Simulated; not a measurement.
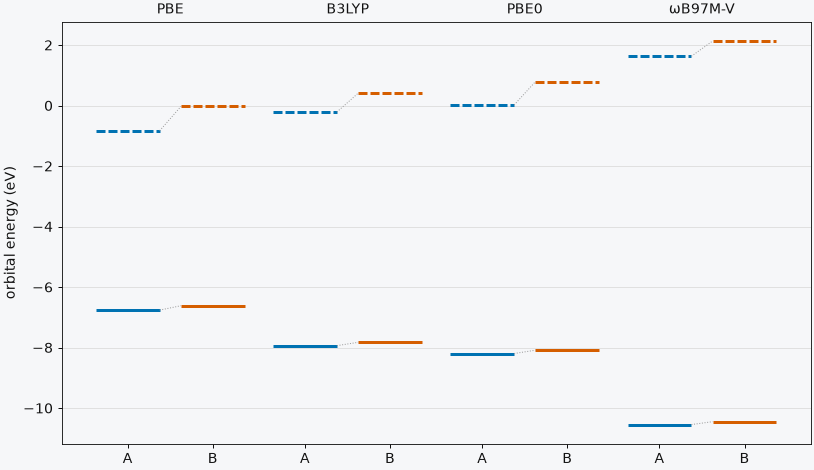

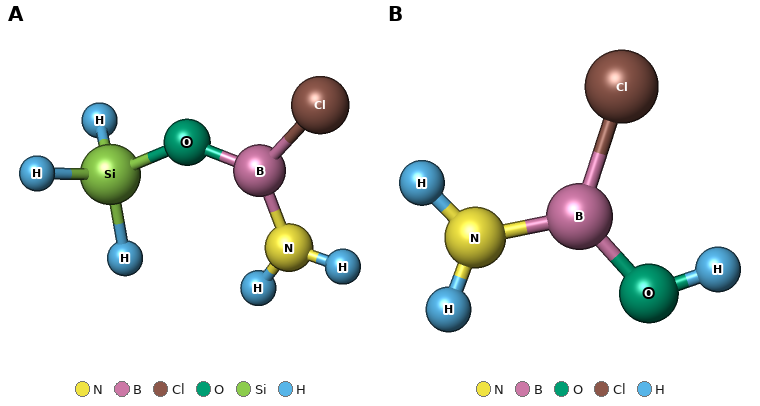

One change: A, BSiNH₅OCl (SMILES NB(Cl)O[SiH3]), becomes B, BNH₃OCl (SMILES NB(O)Cl). SiH₃ on O is replaced by H. HOMO (solid) and LUMO (dashed) computed in def2-TZVPP at PBE0-D4/def2-TZVP geometries, both minima by their frequencies, gas phase. Empty levels above zero depend strongly on the basis.

Q: What does the change do to HOMO and LUMO?

A: PBE: the HOMO rises by 0.14 eV, the LUMO rises by 0.80 eV, and the separation goes from 5.93 to 6.59 eV. B3LYP: the HOMO rises by 0.11 eV, the LUMO rises by 0.62 eV, and the separation goes from 7.72 to 8.24 eV. PBE0: the HOMO rises by 0.11 eV, the LUMO rises by 0.77 eV, and the separation goes from 8.22 to 8.88 eV. ωB97M-V: the HOMO rises by 0.10 eV, the LUMO rises by 0.50 eV, and the separation goes from 12.18 to 12.58 eV.

Q: Do the functionals agree on the effect?

A: They agree on the direction for both levels; the HOMO shift lies between 0.10 and 0.14 eV and the LUMO shift between 0.50 and 0.80 eV, while the separations themselves differ by up to 6.2 eV between functionals.

Known limits of this run: one conformer of each flexible molecule.
